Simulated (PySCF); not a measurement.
```xyz
11
charge 0, multiplicity 1
C     0.7125    1.4454   -0.4769
C    -0.0939    0.4056   -0.2260
C    -1.4251   -0.1255   -0.1949
C    -0.4363   -0.9132    0.1889
C    -0.0032   -2.1567    0.7850
H     1.7985    1.3676   -0.4686
H     0.3125    2.4366   -0.6100
H    -2.4844    0.0103   -0.2262
H     0.7356   -1.8316    1.6311
H    -0.7548   -2.7356    1.2689
H     0.5119   -2.8597    0.0651
```

Geometry: a frame of a GFN2-xTB molecular-dynamics simulation, not a minimum.

Describe the molecule in this file.

Formula C5H6. As SMILES it reads `C=C1C=C1C`. Independent rings (smallest set): 1 of 3 members. Among its groups: alkene. Coordination, clear cases only: 1 C trigonal planar; 1 C tetrahedral.

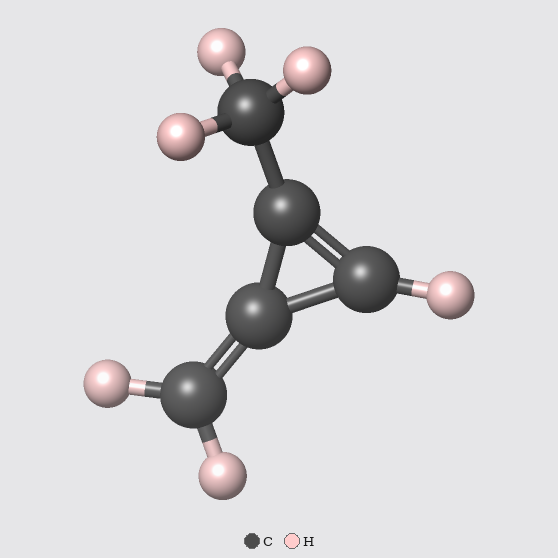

Time and hardware: the TDDFT PBE0/def2-SVPD run behind this (11 atoms in its input) took 7.1 s (wall time) on one thread of Arm Neoverse V2, with a peak memory of 0.61 GiB. The host was shared, so the time is rough.
